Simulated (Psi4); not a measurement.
## Single-point calculation of Si₂H₆O

The run: single-point calculation of Si₂H₆O, SMILES [SiH3]O[SiH3]. Method and program: PBE0/cc-pVQZ-DK, RKS, sfX2C (Psi4 1.11).

The geometry comes from this level: PBE0-D4/def2-TZVP.

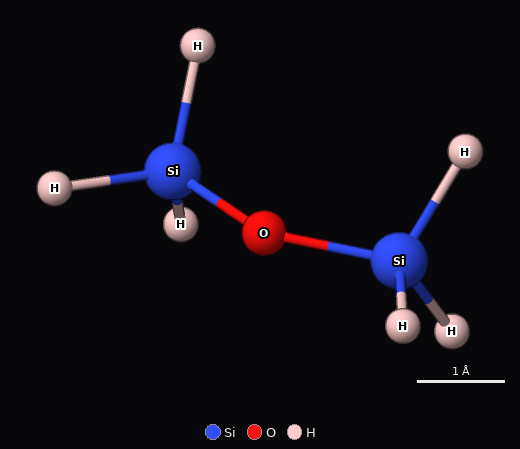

Fig. 1: The structure as given in the input (ball-and-stick view, seen at a tilt). Bond lengths as drawn: H–Si 1.48 to 1.49 Å and O–Si 1.63 Å.

**The input (calc.inp)**
```
memory 1600 mb

molecule molecule1 {
  Si    -0.710290     1.052660    -0.919520
  O      0.425550     0.090990    -0.245380
  Si     0.775570    -1.038810     0.881750
  H     -1.787270     0.226580    -1.525660
  H     -0.060640     1.872420    -1.970220
  H     -1.306170     1.942760     0.111330
  H      2.224270    -1.343130     0.800010
  H     -0.009310    -2.275600     0.628780
  H      0.448290    -0.527870     2.238910
  units angstrom
  symmetry c1
}

set basis cc-pVQZ-DK
set puream true
set scf_type df
set dft_radial_points 99
set dft_spherical_points 590
set relativistic x2c

energy("pbe0")
```

Run as:
```bash
psi4 -i calc.inp -o calc.out -n 1
```

**Log**
```
Psi4 1.11 release

Relativistic analytic gradients are not implemented yet, re-routing to finite differences.

   => Loading Basis Set <=

    Name: CC-PVQZ-DK
    Role: ORBITAL
    Keyword: BASIS

         ---------------------------------------------------------
                                   SCF
                              RKS Reference
                        1 Threads,   1525 MiB Core
         ---------------------------------------------------------

  ==> Geometry <==

    Molecular point group: c1
    Full point group: C1

    Geometry (in Angstrom), charge = 0, multiplicity = 1:

       Center              X                  Y                   Z               Mass
    ------------   -----------------  -----------------  -----------------  -----------------
         SI          -0.814632893955     1.030387016501    -0.859309579041    27.976926534650
         O            0.321207106045     0.068717016501    -0.185169579041    15.994914619570
         SI           0.671227106045    -1.061082983499     0.941960420959    27.976926534650
         H           -1.891612893955     0.204307016501    -1.465449579041     1.007825032230
         H           -0.164982893955     1.850147016501    -1.910009579041     1.007825032230
         H           -1.410512893955     1.920487016501     0.171540420959     1.007825032230
         H            2.119927106045    -1.365402983499     0.860220420959     1.007825032230
         H           -0.113652893955    -2.297872983499     0.688990420959     1.007825032230
         H            0.343947106045    -0.550142983499     2.299120420959     1.007825032230

  Running in c1 symmetry.

  Rotational constants: A =      1.17031  B =      0.09971  C =      0.09820 [cm^-1]
  Rotational constants: A =  35084.94302  B =   2989.26809  C =   2943.99546 [MHz]
  Nuclear repulsion =  159.419028914662164

  Charge       = 0
  Multiplicity = 1
  Electrons    = 42
  Nalpha       = 21
  Nbeta        = 21

  ==> Algorithm <==

  SCF Algorithm Type is DF.
  DIIS enabled.
  MOM disabled.
  Fractional occupation disabled.
  Guess Type is SAD.
  Energy threshold   = 1.00e-06
  Density threshold  = 1.00e-06
  Integral threshold = 1.00e-12

  ==> Primary Basis <==

  Basis Set: CC-PVQZ-DK
    Blend: CC-PVQZ-DK
    Number of shells: 109
    Number of basis functions: 353
    Number of Cartesian functions: 428
    Spherical Harmonics?: true
    Max angular momentum: 4

  ==> DFT Potential <==

   => LibXC <=

    Version 7.1.2

   => Composite Functional: PBE0 <=

    PBE0 Hyb-GGA Exchange-Correlation Functional

    Deriv               =              1
    GGA                 =           TRUE
    Meta                =          FALSE

    Exchange Hybrid     =           TRUE
    MP2 Hybrid          =          FALSE

   => Exchange Functionals <=

    0.7500   Perdew, Burke & Ernzerhof

   => Exact (HF) Exchange <=

    0.2500               HF

   => Correlation Functionals <=

    1.0000   Perdew, Burke & Ernzerhof

   => LibXC Density Thresholds  <==

    XC_HYB_GGA_XC_PBEH:  1.00E-15

   => Molecular Quadrature <=

    Radial Scheme          =       TREUTLER
    Pruning Scheme         =           NONE
    Nuclear Scheme         =       TREUTLER

    Blocking Scheme        =         OCTREE
    BS radius alpha        =              1
    Pruning alpha          =              1
    Radial Points          =             99
    Spherical Points       =            590
    Total Points           =         501192
    Total Blocks           =           3564
    Max Points             =            256
    Max Functions          =            321
    Weights Tolerance      =       1.00E-15

   => Loading Basis Set <=

    Name: (CC-PVQZ-DK AUX)
    Role: JKFIT
    Keyword: DF_BASIS_SCF

   => Loading Basis Set <=

    Name: (CC-PVQZ-DK AUX)
    Role: DECON
    Keyword: BASIS_RELATIVISTIC

  ==> Integral Setup <==

  DFHelper Memory: AOs need 0.401 GiB; user supplied 0.401 GiB.
  SCF_SUBTYPE=INCORE selected. In-core MEM_DF algorithm will be used.
  Using in-core AOs.

  ==> MemDFJK: Density-Fitted J/K Matrices <==

    J tasked:                   Yes
    K tasked:                   Yes
    wK tasked:                   No
    Memory [MiB]:               410
    Algorithm:                 Core
    Schwarz Cutoff:           1E-12
    Mask sparsity (%):       8.7987
    Fitting Condition:        1E-10

   => Auxiliary Basis Set <=

  Basis Set: (CC-PVQZ-DK AUX)
    Blend: DEF2-UNIVERSAL-JKFIT
    Number of shells: 137
    Number of basis functions: 441
    Number of Cartesian functions: 523
    Spherical Harmonics?: true
    Max angular momentum: 4

  Cached 20.0% of DFT collocation blocks in 0.660 [GiB].

 OEINTS: Using relativistic (X2C) overlap, kinetic, and potential integrals.
         ------------------------------------------------------------
         Spin-Free X2C Integrals at the One-Electron Level (SFX2C-1e)
         ------------------------------------------------------------

  ==> X2C Options <==

    Computational Basis: CC-PVQZ-DK
    X2C Basis: (CC-PVQZ-DK AUX)
    The X2C Hamiltonian will be computed in the X2C Basis

    Comparing only 353 out of 434 elements of H_Dirac

    The 1-norm of |H_X2C - H_Dirac| is: 133.624512970411

    WARNING: The X2C and Dirac Hamiltonians have substatially different eigenvalues!
             This is probably caused by the recontraction of the basis set.

  Minimum eigenvalue in the overlap matrix is 9.8630739796E-05.
  Reciprocal condition number of the overlap matrix is 1.3864453709E-05.
    Using symmetric orthogonalization.

  ==> Pre-Iterations <==

  SCF Guess: Superposition of Atomic Densities via on-the-fly atomic UHF (no occupation information).

   -------------------------
    Irrep   Nso     Nmo
   -------------------------
     A        353     353
   -------------------------
    Total     353     353
   -------------------------

  ==> Iterations <==

                           Total Energy        Delta E     RMS |[F,P]|

   @DF-RKS iter SAD:  -658.29843178440865   -6.58298e+02   0.00000e+00
   @DF-RKS iter   1:  -658.69208588296988   -3.93654e-01   2.05700e-03 DIIS/ADIIS
   @DF-RKS iter   2:  -658.30117800417690    3.90908e-01   3.44074e-03 DIIS/ADIIS
   @DF-RKS iter   3:  -658.88066061954407   -5.79483e-01   3.39261e-04 DIIS/ADIIS
   @DF-RKS iter   4:  -658.88618151043374   -5.52089e-03   6.22676e-05 DIIS
   @DF-RKS iter   5:  -658.88641203748375   -2.30527e-04   1.11515e-05 DIIS
   @DF-RKS iter   6:  -658.88642082680474   -8.78932e-06   1.53399e-06 DIIS
   @DF-RKS iter   7:  -658.88642098789342   -1.61089e-07   2.62068e-07 DIIS
  Energy and wave function converged.

  ==> Post-Iterations <==

   Electrons on quadrature grid:
      Ntotal   =   41.9999999174 ; deviation = -8.264e-08

    Orbital Energies [Eh]
    ---------------------

    Doubly Occupied:

       1A    -66.441861     2A    -66.441860     3A    -19.222494
       4A     -5.375853     5A     -5.375849     6A     -3.686286
       7A     -3.686275     8A     -3.684326     9A     -3.684324
      10A     -3.684274    11A     -3.684269    12A     -1.031135
      13A     -0.615073    14A     -0.523582    15A     -0.448145
      16A     -0.429019    17A     -0.428172    18A     -0.360230
      19A     -0.359808    20A     -0.324727    21A     -0.320545

    Virtual:

      22A     -0.011534    23A      0.037869    24A      0.040026
      25A      0.051390    26A      0.055496    27A      0.056482
      28A      0.060998    29A      0.083379    30A      0.109300
      31A      0.111486    32A      0.125207    33A      0.126807
      34A      0.166816    35A      0.176803    36A      0.182573
      37A      0.195156    38A      0.205673    39A      0.210403
      40A      0.231989    41A      0.251445    42A      0.261423
      43A      0.265418    44A      0.271398    45A      0.304318
      46A      0.322506    47A      0.342538    48A      0.366115
      49A      0.376485    50A      0.394158    51A      0.431793
      52A      0.485431    53A      0.486822    54A      0.511064
      55A      0.526041    56A      0.578331    57A      0.579188
      58A      0.584120    59A      0.600933    60A      0.609588
      61A      0.615642    62A      0.618061    63A      0.620218
      64A      0.631070    65A      0.632841    66A      0.636668
      67A      0.673528    68A      0.675694    69A      0.704553
      70A      0.705271    71A      0.723603    72A      0.754087
      73A      0.773674    74A      0.798193    75A      0.800754
      76A      0.815380    77A      0.825443    78A      0.841249
      79A      0.853060    80A      0.862012    81A      0.863385
      82A      0.873539    83A      0.880562    84A      0.898949
      85A      0.904386    86A      0.964980    87A      0.970435
      88A      0.989371    89A      0.997549    90A      0.999464
      91A      1.013225    92A      1.040490    93A      1.052634
      94A      1.065120    95A      1.079659    96A      1.096096
      97A      1.117984    98A      1.118805    99A      1.216248
     100A      1.217786   101A      1.253505   102A      1.266877
     103A      1.272482   104A      1.288778   105A      1.335290
     106A      1.347100   107A      1.455145   108A      1.478695
     109A      1.508943   110A      1.537822   111A      1.611140
     112A      1.618341   113A      1.646923   114A      1.694837
     115A      1.713784   116A      1.718443   117A      1.776654
     118A      1.783443   119A      1.797248   120A      1.804405
     121A      1.810086   122A      1.866880   123A      1.888939
     124A      1.913742   125A      1.923390   126A      1.964706
     127A      1.974648   128A      1.978331   129A      1.988192
     130A      2.034149   131A      2.035882   132A      2.038290
     133A      2.064505   134A      2.096488   135A      2.124951
     136A      2.135820   137A      2.144701   138A      2.150845
     139A      2.159711   140A      2.161351   141A      2.182156
     142A      2.199185   143A      2.204286   144A      2.205785
     145A      2.260069   146A      2.262515   147A      2.266958
     148A      2.285681   149A      2.291566   150A      2.305244
     151A      2.307513   152A      2.308095   153A      2.325530
     154A      2.327813   155A      2.328358   156A      2.366867
     157A      2.376692   158A      2.380424   159A      2.434713
     160A      2.437358   161A      2.448789   162A      2.466305
     163A      2.488363   164A      2.501599   165A      2.511076
     166A      2.524816   167A      2.531953   168A      2.576026
     169A      2.591231   170A      2.611035   171A      2.634652
     172A      2.657021   173A      2.660486   174A      2.680241
     175A      2.689807   176A      2.729525   177A      2.749185
     178A      2.772761   179A      2.805069   180A      2.809853
     181A      2.829448   182A      2.834284   183A      2.862985
     184A      2.897707   185A      2.940183   186A      2.972907
     187A      3.010003   188A      3.053347   189A      3.067787
     190A      3.106372   191A      3.122698   192A      3.169348
     193A      3.181207   194A      3.196366   195A      3.238204
     196A      3.255691   197A      3.308153   198A      3.345942
     199A      3.362439   200A      3.375273   201A      3.438026
     202A      3.469232   203A      3.473915   204A      3.496132
     205A      3.532436   206A      3.537572   207A      3.539632
     208A      3.582908   209A      3.639111   210A      3.647877
     211A      3.659708   212A      3.710051   213A      3.885627
     214A      4.091800   215A      4.118976   216A      4.150767
     217A      4.237820   218A      4.272822   219A      4.518521
     220A      4.578640   221A      4.587079   222A      4.642691
     223A      4.891137   224A      5.073041   225A      5.782430
     226A      5.783446   227A      5.829855   228A      5.830704
     229A      5.832525   230A      5.836151   231A      5.868305
     232A      5.868710   233A      5.870515   234A      5.889415
     235A      5.937156   236A      5.944672   237A      6.039608
     238A      6.072777   239A      6.076630   240A      6.080622
     241A      6.085331   242A      6.087498   243A      6.098868
     244A      6.100034   245A      6.206289   246A      6.214924
     247A      6.223027   248A      6.230305   249A      6.312504
     250A      6.313356   251A      6.366846   252A      6.370240
     253A      6.401452   254A      6.402019   255A      6.409622
     256A      6.414008   257A      6.504057   258A      6.515220
     259A      6.561992   260A      6.584487   261A      6.619737
     262A      6.624294   263A      6.639132   264A      6.682587
     265A      6.745312   266A      6.751492   267A      7.222259
     268A      7.226325   269A      7.277401   270A      7.294201
     271A      7.440707   272A      7.516117   273A      7.643253
     274A      7.646832   275A      7.667466   276A      7.689553
     277A      7.731345   278A      7.734561   279A      7.816119
     280A      7.836966   281A      7.851368   282A      7.866351
     283A      7.876995   284A      7.910854   285A      7.964827
     286A      7.975429   287A      7.985303   288A      7.992505
     289A      7.998335   290A      8.023700   291A      8.077757
     292A      8.080724   293A      8.086280   294A      8.099532
     295A      8.116752   296A      8.130209   297A      8.143891
     298A      8.149171   299A      8.153898   300A      8.162809
     301A      8.176466   302A      8.178597   303A      8.553903
     304A      8.562441   305A      8.586723   306A      8.611143
     307A      8.629354   308A      8.668268   309A      8.677230
     310A      8.694886   311A      8.748514   312A      8.749294
     313A      8.751523   314A      8.764369   315A      8.859188
     316A      8.877128   317A      8.885272   318A      8.966142
     319A      8.988208   320A      8.993013   321A      8.999181
     322A      9.006861   323A      9.065419   324A      9.093208
     325A      9.152839   326A      9.163382   327A      9.175895
     328A      9.193023   329A      9.363849   330A      9.378432
     331A      9.674564   332A     10.008061   333A     10.047304
     334A     10.106533   335A     10.150630   336A     10.162788
     337A     10.463088   338A     11.083332   339A     11.134104
     340A     11.367728   341A     11.497097   342A     11.725062
     343A     11.752425   344A     11.857556   345A     11.957841
     346A     12.226677   347A     12.292053   348A     12.509799
     349A     12.625806   350A     12.931507   351A     13.243612
     352A     13.798781   353A     41.096146

    Final Occupation by Irrep:
              A
    DOCC [    21 ]
    NA   [    21 ]
    NB   [    21 ]

  @DF-RKS Final Energy:  -658.88642098789342

   => Energetics <=

    Nuclear Repulsion Energy =            159.4190289146621637
    One-Electron Energy =               -1228.8104221435514773
    Two-Electron Energy =                 450.2431259882487780
    DFT Exchange-Correlation Energy =     -39.7381537472530368
    Empirical Dispersion Energy =           0.0000000000000000
    VV10 Nonlocal Energy =                  0.0000000000000000
    Total Energy =                       -658.8864209878935299

Computation Completed

Properties will be evaluated at   0.000000,   0.000000,   0.000000 [a0]

Properties computed using the SCF density matrix

 Multipole Moments:

 ------------------------------------------------------------------------------------
     Multipole            Electronic (a.u.)      Nuclear  (a.u.)        Total (a.u.)
 ------------------------------------------------------------------------------------

 L = 1.  Multiply by 2.5417464519 to convert [e a0] to [Debye]
 Dipole X            :          0.9531497           -1.0486308           -0.0954811
 Dipole Y            :          0.2037015           -0.2239048           -0.0202032
 Dipole Z            :         -0.5497587            0.6050292            0.0552705
 Magnitude           :                                                    0.1121590

 ------------------------------------------------------------------------------------

	total time  =         56 seconds =       0.93 minutes

    Psi4 run time: 0:00:56.31
```

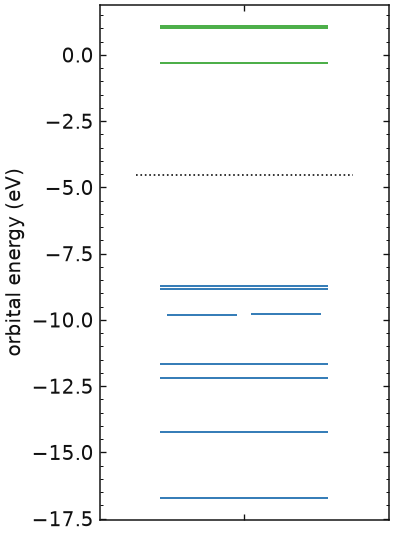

Fig. 2: Orbital energies near the frontier; the dotted line parts filled from empty levels, and levels within 0.02 eV of each other stand side by side. Highest filled −8.72 eV, lowest empty −0.31 eV, 8.41 eV apart.

**Results in brief**

```json
{"quantity": "outcome", "value": "converged"}
{"quantity": "total energy", "value": "−658.886421 hartree"}
{"quantity": "basis functions", "value": "353"}
{"quantity": "HOMO", "value": "−8.72 eV"}
{"quantity": "LUMO", "value": "−0.31 eV"}
{"quantity": "dipole moment", "value": "0.29 D"}
{"quantity": "hardware", "value": "1 thread of AMD EPYC (Zen 3), 24 GiB of memory available, shared host"}
{"quantity": "wall time", "value": "58 s"}
{"quantity": "peak memory", "value": "1.4 GiB"}
```
